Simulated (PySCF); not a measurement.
C$_{6}$H$_{11}$N: excited-state calculation

The run: excited-state calculation of C$_{6}$H$_{11}$N (3,3-dimethylbutanenitrile). Method and program: TDA B3LYP/IGLO-II, vertical, gas phase, core orbitals frozen in the response (PySCF 2.14.0).

The geometry comes from this level: GFN2-xTB. It belongs to a series of runs on one base structure; here: B3LYP/IGLO-II; 6 states, TDA; aux def2-qzvpp-jkfit.

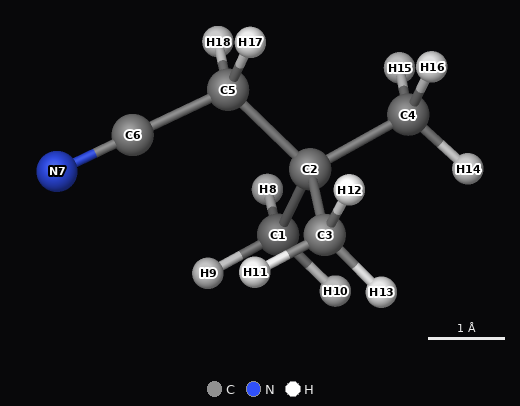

*The structure (ball-and-stick view, seen at a tilt; atoms are numbered from 1 in the order of the input).*

Input file:
```
{"job": {"kind": "uv", "xc": "B3LYP", "basis": "IGLO-II", "nstates": 6, "ntriplets": 5, "tda": true, "scf": {"aux": "def2-qzvpp-jkfit"}}, "charge": 0, "multiplicity": 1}
C     -0.013963    -0.980973    -1.171094
C     -0.209930    -0.037987     0.017053
C     -0.401271     1.393715    -0.486185
C     -1.432260    -0.470430     0.828637
C      1.032516    -0.099307     0.932948
C      2.234116     0.285269     0.241630
N      3.186429     0.590060    -0.313366
H      0.122327    -2.006900    -0.834399
H      0.860657    -0.690335    -1.749230
H     -0.883147    -0.948765    -1.823902
H      0.476551     1.726409    -1.036440
H     -0.565857     2.077410     0.344586
H     -1.262279     1.447747    -1.148638
H     -2.326540    -0.427208     0.211147
H     -1.317184    -1.490678     1.190029
H     -1.579217     0.183508     1.686250
H      0.901265     0.571189     1.787277
H      1.169030    -1.116406     1.312041
```

The first line tells a small driver script what to run in PySCF; the rest is the geometry in Å.

Machine: 1 CPU thread, shared host.

Launch command:
```bash
OMP_NUM_THREADS=1 python <driver script> task.json out
```

The program's output:
```
final grid: 137336 points
cycle   1  E = -290.0014578239  dE =  6.307e-01  |g| = 6.041e-01  |ddm| = 3.076e+00
cycle   2  E = -289.8354997934  dE =  1.660e-01  |g| = 1.064e+00  |ddm| = 1.176e+00
cycle   3  E = -290.0768167372  dE = -2.413e-01  |g| = 2.628e-01  |ddm| = 7.977e-01
cycle   4  E = -290.0915992885  dE = -1.478e-02  |g| = 5.203e-02  |ddm| = 1.776e-01
cycle   5  E = -290.0921645327  dE = -5.652e-04  |g| = 1.589e-02  |ddm| = 5.172e-02
cycle   6  E = -290.0922232123  dE = -5.868e-05  |g| = 2.822e-03  |ddm| = 1.489e-02
cycle   7  E = -290.0922247595  dE = -1.547e-06  |g| = 8.473e-04  |ddm| = 2.194e-03
cycle   8  E = -290.0922249178  dE = -1.582e-07  |g| = 1.585e-04  |ddm| = 8.347e-04
cycle   9  E = -290.0922249232  dE = -5.437e-09  |g| = 4.900e-05  |ddm| = 1.786e-04
cycle  10  E = -290.0922249237  dE = -4.650e-10  |g| = 1.479e-05  |ddm| = 3.571e-05
converged SCF energy = -290.0922249237

Static polarisability (au): isotropic 71.568, principal 65.012 65.776 83.916

Singlet excitations
state   eV       nm        f      main configurations
  1   7.8346    158.3   0.00015   H-1->L 0.45, H-1->L+2 0.23, H->L+1 0.22
  2   8.0518    154.0   0.01171   H->L 0.51, H-1->L+1 0.32, H->L+2 0.09
  3   8.1180    152.7   0.00510   H->L+1 0.66, H-1->L 0.17
  4   8.6386    143.5   0.02478   H->L+2 0.45, H->L 0.37, H-1->L+1 0.10
  5   8.7529    141.6   0.01791   H-1->L+2 0.40, H-1->L 0.34, H-3->L 0.22
  6   8.8313    140.4   0.00152   H-2->L 0.97

Triplet excitations (Tamm-Dancoff, eV): 6.5459 7.0814 7.0924 7.8505 7.9208
```

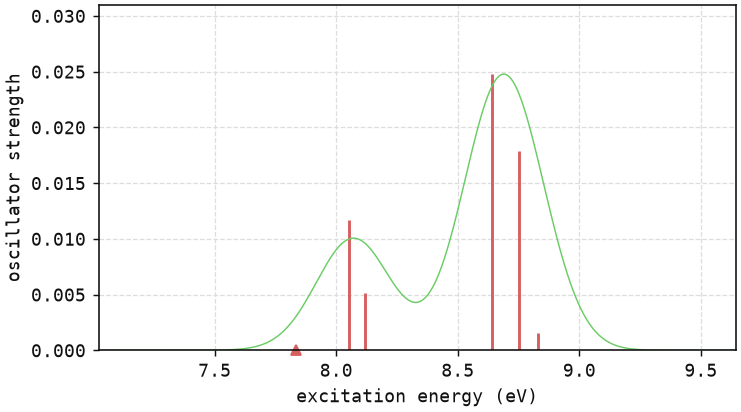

*Computed excitations as sticks (degenerate states added up, dark ones marked on the axis), with a Gaussian envelope of 0.35 eV full width at half maximum, scaled to the tallest.*

Of the 6 states the lowest lies at 7.83 eV (f = 0.000); the strongest line is at 8.64 eV, or 144 nm (f = 0.025).

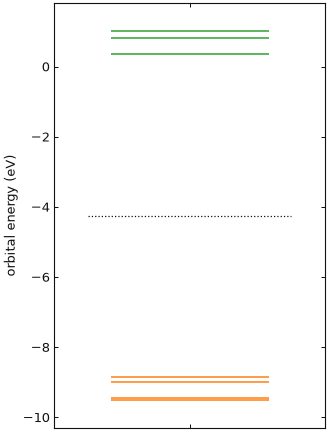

*Orbital energies near the frontier; the dotted line parts filled from empty levels, and levels within 0.02 eV of each other stand side by side.*

Highest filled −8.86 eV, lowest empty 0.35 eV, 9.21 eV apart.

Summary:

```json
{"quantity": "outcome", "value": "converged"}
{"quantity": "total energy", "value": "−290.092225 hartree"}
{"quantity": "HOMO", "value": "−8.86 eV"}
{"quantity": "LUMO", "value": "0.35 eV"}
{"quantity": "dipole moment", "value": "3.97 D"}
{"quantity": "mean polarisability", "value": "71.57 a.u."}
{"quantity": "lowest singlet excitation", "value": "7.83 eV"}
{"quantity": "wall time", "value": "30 s"}
{"quantity": "peak memory", "value": "0.88 GiB"}
```

Settings chosen away from the usual ones: B3LYP/IGLO-II; 6 states, TDA; aux def2-qzvpp-jkfit.

Hardware: one thread of Arm Neoverse V1. The machine was shared with other jobs.
